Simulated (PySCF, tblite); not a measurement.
**CH₇BSi₂, a small gas-phase stand-in for a defect centre: NMR shifts, core binding energies and electronic excitations**

What NMR shifts, core binding energies and electronic excitations should one expect for `[SiH3]B[C][SiH3]`? It is drawn as: twofold C.

Computed with tblite 0.8.0 and PySCF 2.14.0; each step states its level. No surroundings beyond the atoms listed, unless a continuum is named. Atoms count from 0, parts from 1.

## 1. The system as given

11 atoms, charge 0, multiplicity 1; geometry: distance geometry start.

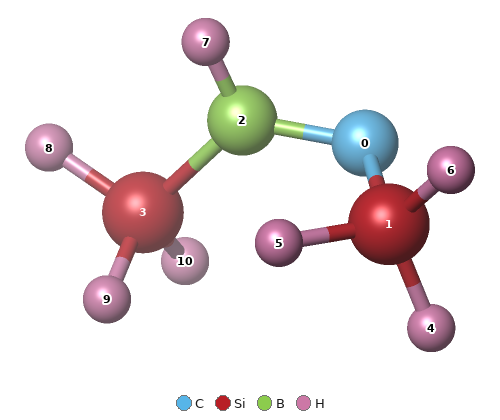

The starting geometry (carbon blue, silicon red, boron green, hydrogen pink), atoms numbered.

## 2. Relaxing the cluster with GFN2-xTB

The job: settings as JSON, then the geometry in Å.

```
{"job": {"kind": "relax", "xc": "GFN2-xTB", "basis": "xTB"}, "charge": 0, "multiplicity": 1}
C      0.992560     0.896641    -0.795393
Si     2.039184    -0.562862    -0.303863
B     -0.292214     1.027754     0.102182
Si    -1.955017     0.134045    -0.169767
H      2.009601    -1.517453    -1.406863
H      1.307467    -1.182130     0.853422
H      3.347988    -0.207520     0.157881
H     -0.188206     1.665758     1.112432
H     -2.977151     0.848837     0.605851
H     -1.903303    -1.248892     0.302538
H     -2.416956     0.124622    -1.591577
```

Level: GFN2-xTB geometry optimisation, gas phase.

The run is started by

```
$ OMP_NUM_THREADS=1 python cluster_run.py task.json out
```

This one command runs all jobs of the session in turn.

The log of the run:

```text
step      E/eV     max force
  0    -278.76397    4.469
  1    -279.15818    1.646
  2    -279.21861    1.636
  3    -279.24960    0.529
  4    -279.27432    0.563
  5    -279.32027    1.028
  6    -279.39267    1.594
  7    -279.50834    1.935
  8    -279.62788    1.846
  9    -279.74878    1.298
 10    -279.83075    0.980
 11    -279.87642    0.782
 12    -279.98278    1.205
 13    -280.09822    0.923
 14    -280.15740    0.759
 15    -280.18309    0.834
 16    -280.22882    0.664
 17    -280.29639    0.732
 18    -280.35828    0.883
 19    -280.40718    1.146
 20    -280.49190    1.248
 21    -280.54857    0.981
 22    -280.67378    0.954
 23    -280.81644    0.874
 24    -280.87827    0.912
 25    -280.90278    0.643
 26    -280.92025    0.500
 27    -280.94366    0.456
 28    -280.98166    0.562
 29    -281.00637    0.561
 30    -281.04052    0.395
 31    -281.06215    0.315
 32    -281.07429    0.282
 33    -281.08705    0.355
 34    -281.10757    0.401
 35    -281.13026    0.382
 36    -281.15251    0.401
 37    -281.17033    0.342
 38    -281.18304    0.340
 39    -281.19213    0.300
 40    -281.20045    0.333
 41    -281.20930    0.327
 42    -281.21924    0.291
 43    -281.22803    0.229
 44    -281.23188    0.294
 45    -281.23432    0.254
 46    -281.23614    0.199
 47    -281.24025    0.126
 48    -281.24219    0.110
 49    -281.24357    0.066
 50    -281.24402    0.051
 51    -281.24429    0.054
 52    -281.24467    0.050
 53    -281.24530    0.085
 54    -281.24595    0.083
 55    -281.24637    0.047
 56    -281.24655    0.037
 57    -281.24670    0.042
 58    -281.24692    0.064
 59    -281.24722    0.070
 60    -281.24753    0.061
 61    -281.24777    0.056
 62    -281.24799    0.049
 63    -281.24825    0.056
 64    -281.24847    0.042
 65    -281.24862    0.042
 66    -281.24876    0.043
 67    -281.24899    0.063
 68    -281.24934    0.087
 69    -281.24973    0.073
 70    -281.24996    0.044
 71    -281.25005    0.028
 72    -281.25011    0.035
 73    -281.25023    0.057
 74    -281.25040    0.063
 75    -281.25056    0.041
 76    -281.25064    0.022
 77    -281.25069    0.019
 78    -281.25076    0.037
 79    -281.25089    0.061
 80    -281.25112    0.077
 81    -281.25138    0.063
 82    -281.25156    0.027
 83    -281.25165    0.029
 84    -281.25174    0.031
 85    -281.25194    0.058
 86    -281.25229    0.077
 87    -281.25270    0.065
 88    -281.25296    0.041
 89    -281.25312    0.039
 90    -281.25328    0.036
 91    -281.25360    0.068
 92    -281.25424    0.103
 93    -281.25519    0.118
 94    -281.25595    0.113
 95    -281.25605    0.077
 96    -281.25689    0.038
 97    -281.25708    0.040
 98    -281.25756    0.053
 99    -281.25777    0.055
100    -281.25804    0.050
101    -281.25823    0.037
102    -281.25842    0.032
103    -281.25855    0.030
104    -281.25867    0.024
105    -281.25876    0.020
106    -281.25884    0.016
107    -281.25888    0.015
108    -281.25891    0.013
109    -281.25893    0.011
110    -281.25895    0.009
111    -281.25896    0.009
112    -281.25897    0.010
113    -281.25898    0.009
114    -281.25899    0.008
```

Relaxation path:

| step | energy from step 0 (eV) | largest force (eV/Å) |
| --- | --- | --- |
| 0 | 0.0000 | 4.4691 |
| 4 | -0.5104 | 0.5629 |
| 8 | -0.8639 | 1.8462 |
| 12 | -1.2188 | 1.2048 |
| 16 | -1.4649 | 0.6636 |
| 20 | -1.7279 | 1.2478 |
| 24 | -2.1143 | 0.9126 |
| 28 | -2.2177 | 0.5621 |
| 32 | -2.3103 | 0.2826 |
| 36 | -2.3885 | 0.4005 |
| 40 | -2.4365 | 0.3335 |
| 44 | -2.4679 | 0.2947 |
| 48 | -2.4782 | 0.1099 |
| 52 | -2.4807 | 0.0497 |
| 56 | -2.4826 | 0.0372 |
| 60 | -2.4836 | 0.0607 |
| 64 | -2.4845 | 0.0417 |
| 68 | -2.4854 | 0.0871 |
| 72 | -2.4861 | 0.0346 |
| 76 | -2.4867 | 0.0222 |
| 80 | -2.4872 | 0.0770 |
| 84 | -2.4878 | 0.0314 |
| 88 | -2.4890 | 0.0420 |
| 92 | -2.4903 | 0.1033 |
| 96 | -2.4929 | 0.0385 |
| 100 | -2.4941 | 0.0495 |
| 104 | -2.4947 | 0.0237 |
| 108 | -2.4949 | 0.0127 |
| 112 | -2.4950 | 0.0099 |
| 114 | -2.4950 | 0.0075 |

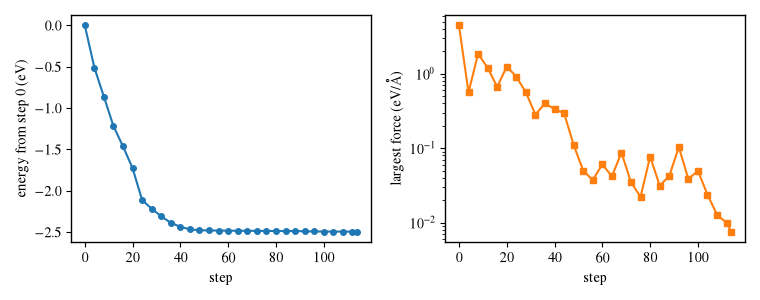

Energy and force, step by step.

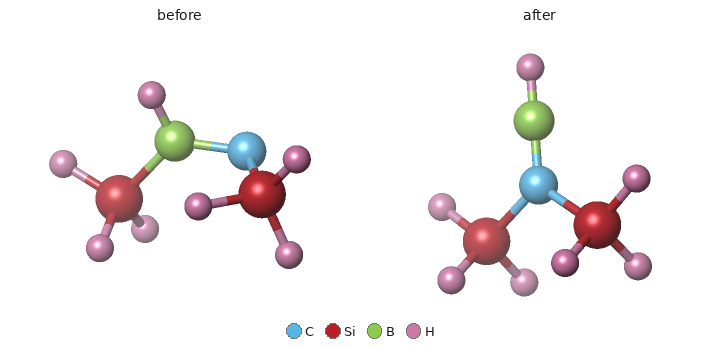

The geometry before (left) and after (right).

Close pairs (by a distance rule), those that changed most:

| bond | before (Å) | after (Å) | change (Å) |
| --- | --- | --- | --- |
| C0–Si3 | 3.108 | 1.886 | -1.223 |
| B2–Si3 | 1.907 | 2.885 | +0.978 |
| C0–B2 | 1.573 | 1.381 | -0.192 |
| B2–H7 | 1.199 | 1.148 | -0.051 |
| Si1–H6 | 1.433 | 1.468 | +0.035 |
| Si1–H5 | 1.503 | 1.469 | -0.034 |
| Si3–H10 | 1.495 | 1.469 | -0.026 |
| C0–Si1 | 1.862 | 1.886 | +0.024 |

Bonds of the start that broke: B2–Si3.

Bonds that formed: C0–Si3.

## 3. Relaxing the molecule at PBE0-D3(BJ)/def2-SVP

The job: settings as JSON, then the geometry in Å.

```
{"job": {"xc": "PBE0", "basis": "def2-SVP", "d3": "d3bj", "grid": 2, "kind": "geom", "shake": 0.01}, "charge": 0, "multiplicity": 1}
C      0.066970     0.484867     0.206663
Si     1.522572    -0.594458    -0.186376
B      0.144080     1.786288     0.703303
Si    -1.577377    -0.304915    -0.175927
H      1.526833    -0.967594    -1.616150
H      1.466838    -1.814107     0.616128
H      2.789472     0.112311     0.118990
H      0.276454     2.857151     1.130015
H     -2.716594     0.608982     0.173015
H     -1.763708    -1.537996     0.628856
H     -1.702853    -0.659029    -1.588218
```

The log of the run:

```text
step   0  E = -645.52998506  max force = 0.035587
step   1  E = -645.53114203  max force = 0.010010
step   2  E = -645.53298680  max force = 0.004814
step   3  E = -645.53325225  max force = 0.001477
step   4  E = -645.53327202  max force = 0.000716
step   5  E = -645.53328403  max force = 0.000314
optimisation converged
```

It took 22 s on 1 thread of Arm Neoverse V2, shared host; peak memory 0.51 GiB.

The steps of the relaxation:

| step | energy from step 0 (eV) | largest force component (eV/Å) |
| --- | --- | --- |
| 0 | 0.0000 | 1.8300 |
| 1 | -0.0315 | 0.5147 |
| 2 | -0.0817 | 0.2475 |
| 3 | -0.0889 | 0.0760 |
| 4 | -0.0894 | 0.0368 |
| 5 | -0.0898 | 0.0161 |

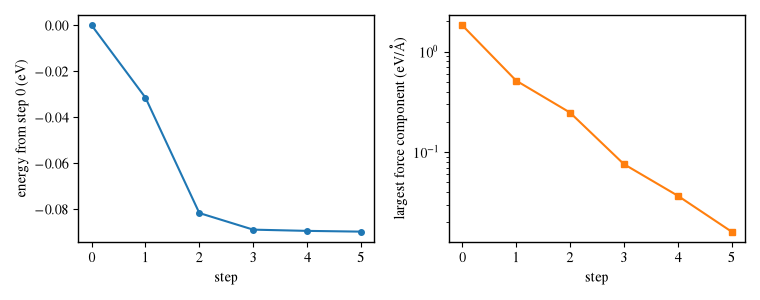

Energy and force, step by step.

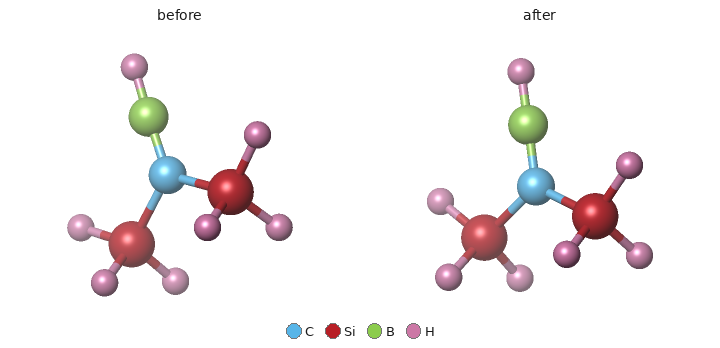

Before and after, at one scale.

Distances of close pairs at the start and the end, largest changes first:

| bond | before (Å) | after (Å) | change (Å) |
| --- | --- | --- | --- |
| Si1–H5 | 1.461 | 1.496 | +0.035 |
| Si3–H10 | 1.461 | 1.496 | +0.035 |
| B2–H7 | 1.160 | 1.189 | +0.028 |
| C0–B2 | 1.395 | 1.376 | -0.019 |
| Si1–H4 | 1.478 | 1.496 | +0.019 |
| Si1–H6 | 1.483 | 1.495 | +0.012 |
| Si3–H9 | 1.484 | 1.496 | +0.012 |
| Si3–H8 | 1.502 | 1.496 | -0.006 |

The final coordinates are the input of the step that follows.

| at the end point | value |
| --- | --- |
| point group (found at 0.08 Å tolerance) | Cs |
| rotational constants (GHz, main isotopes) | 6.928, 2.787, 2.084 |
| dipole moment (D) | 1.38 |

## 4. Shielding tensors: PBE0/pcSseg-2

The job: settings as JSON, then the geometry in Å.

```
{"job": {"kind": "nmr", "xc": "PBE0", "basis": "pcSseg-2"}, "charge": 0, "multiplicity": 1}
C      0.157124     0.383367     0.138956
Si     1.413702    -0.907166    -0.304952
B      0.538958     1.625283     0.591206
Si    -1.669808     0.070504     0.004438
H      1.273859    -1.303360    -1.740918
H      1.218904    -2.134174     0.528635
H      2.800838    -0.395833    -0.085169
H      0.861111     2.700149     0.983156
H     -2.445751     1.269116     0.449290
H     -2.067403    -1.094471     0.854817
H     -2.049741    -0.241191    -1.408684
```

Level: GIAO PBE0/pcSseg-2 NMR shielding, non-relativistic, gas phase.

The log of the run:

```text
coarse grid: 9760 points
cycle   1  E = -645.7415637003  dE = -7.614e-03  |g| = 4.857e-01  |ddm| = 2.383e+00
cycle   2  E = -645.6470868987  dE =  9.448e-02  |g| = 7.251e-01  |ddm| = 6.943e-01
cycle   3  E = -645.7961357064  dE = -1.490e-01  |g| = 1.127e-01  |ddm| = 4.812e-01
cycle   4  E = -645.7995543677  dE = -3.419e-03  |g| = 3.035e-02  |ddm| = 1.094e-01
cycle   5  E = -645.7998300475  dE = -2.757e-04  |g| = 7.120e-03  |ddm| = 4.010e-02
cycle   6  E = -645.7998481592  dE = -1.811e-05  |g| = 6.912e-04  |ddm| = 9.190e-03
cycle   7  E = -645.7998483101  dE = -1.510e-07  |g| = 2.085e-04  |ddm| = 8.789e-04
final grid: 83872 points
cycle   8  E = -645.8118145492  dE = -3.912e-05  |g| = 3.211e-03  |ddm| = 2.522e-02
cycle   9  E = -645.8118123942  dE =  2.155e-06  |g| = 4.161e-03  |ddm| = 5.292e-03
cycle  10  E = -645.8118170432  dE = -4.649e-06  |g| = 7.174e-04  |ddm| = 3.010e-03
cycle  11  E = -645.8118171580  dE = -1.149e-07  |g| = 3.181e-04  |ddm| = 7.522e-04
cycle  12  E = -645.8118171920  dE = -3.392e-08  |g| = 3.460e-05  |ddm| = 3.232e-04
cycle  13  E = -645.8118171922  dE = -2.387e-10  |g| = 4.227e-06  |ddm| = 3.601e-05
converged SCF energy = -645.8118171922

GIAO shielding tensors (ppm)
atom      isotropic    diamagn.    paramagn.     s11        s22        s33       span
  0 C      143.266     267.395    -124.128     21.250    167.027    241.523    220.273
  1 Si     424.719     877.404    -452.685    377.394    436.207    460.557     83.163
  2 B       34.650     204.306    -169.655    -43.352      4.778    142.525    185.878
  3 Si     427.655     877.539    -449.884    373.506    449.153    460.305     86.799
  4 H       26.897      28.362      -1.465     23.674     25.094     31.924      8.250
  5 H       26.909      28.375      -1.467     23.692     25.124     31.910      8.219
  6 H       26.616      28.440      -1.824     23.620     24.910     31.318      7.698
  7 H       27.069      29.703      -2.634     24.818     26.246     30.144      5.325
  8 H       26.625      28.554      -1.928     23.650     24.926     31.300      7.650
  9 H       26.905      28.398      -1.494     23.658     25.094     31.963      8.305
 10 H       26.893      28.386      -1.493     23.632     25.059     31.989      8.357
```

It took 25 s on 1 thread of Arm Neoverse V2, shared host; peak memory 0.93 GiB.

Shifts follow as δ = σ(reference) − σ, with reference shieldings (ppm) from runs at the same level and on the same kind of geometry: 1H TMS 31.25, 13C TMS 184.1, 29Si TMS 341.3, 11B BF3·OEt2 99.1. The references are single molecules in the gas phase. Each atom is listed at this fixed geometry, with no averaging over motion; a spectrum would average atoms that exchange fast.

| atoms | σ (ppm) | δ (ppm) |
| --- | --- | --- |
| C0 | 143.3 | 40.9 |
| H6 | 26.62 | 4.63 |
| H8 | 26.63 | 4.62 |
| H10 | 26.89 | 4.35 |
| H4 | 26.90 | 4.35 |
| H9 | 26.90 | 4.34 |
| H5 | 26.91 | 4.34 |
| H7 | 27.07 | 4.18 |
| Si1 | 424.7 | -83.4 |
| Si3 | 427.7 | -86.4 |
| B2 | 34.7 | 64.4 |

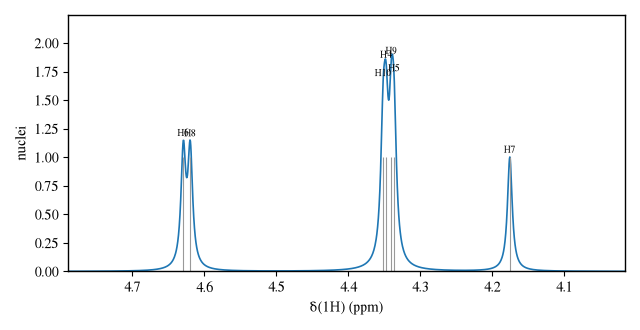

1H lines at the computed shifts, without couplings. Lines are broadened to a width of 0.01 ppm (Lorentzian).

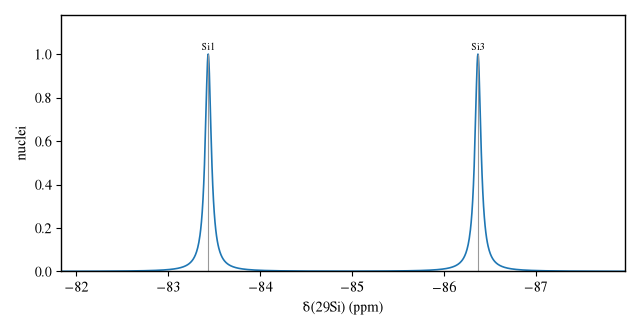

29Si lines at the computed shifts, without couplings. Lines are broadened to a width of 0.08 ppm (Lorentzian).

The run also stored atomic charges by several schemes (e):

| atoms | Mulliken | IAO | Hirshfeld | ESP fit |
| --- | --- | --- | --- | --- |
| C0 | -0.65 | -0.80 | -0.33 | -0.40 |
| Si1 | 0.61 | 0.66 | 0.31 | 0.26 |
| B2 | 0.22 | 0.15 | 0.18 | 0.15 |
| Si3 | 0.61 | 0.66 | 0.31 | 0.23 |

IAO charges:

| atom | value (e) |
| --- | --- |
| C0 | -0.80 |
| Si1 | 0.66 |
| B2 | 0.15 |
| Si3 | 0.66 |
| H4 | -0.12 |
| H5 | -0.12 |
| H6 | -0.12 |
| H7 | 0.06 |
| H8 | -0.12 |
| H9 | -0.12 |
| H10 | -0.12 |

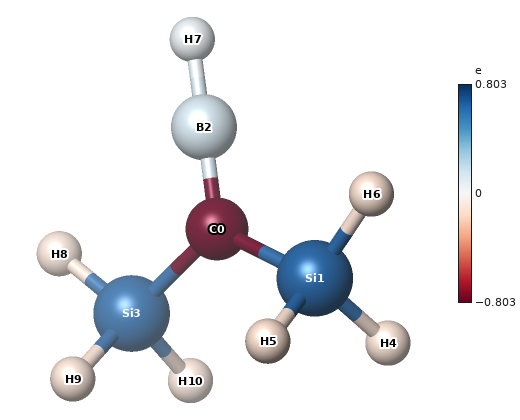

IAO charges, as colours on the atoms.

Mayer bond orders: C0–Si1 0.83, C0–B2 2.09, C0–Si3 0.82.

(Part 1 of 2 ends here.)
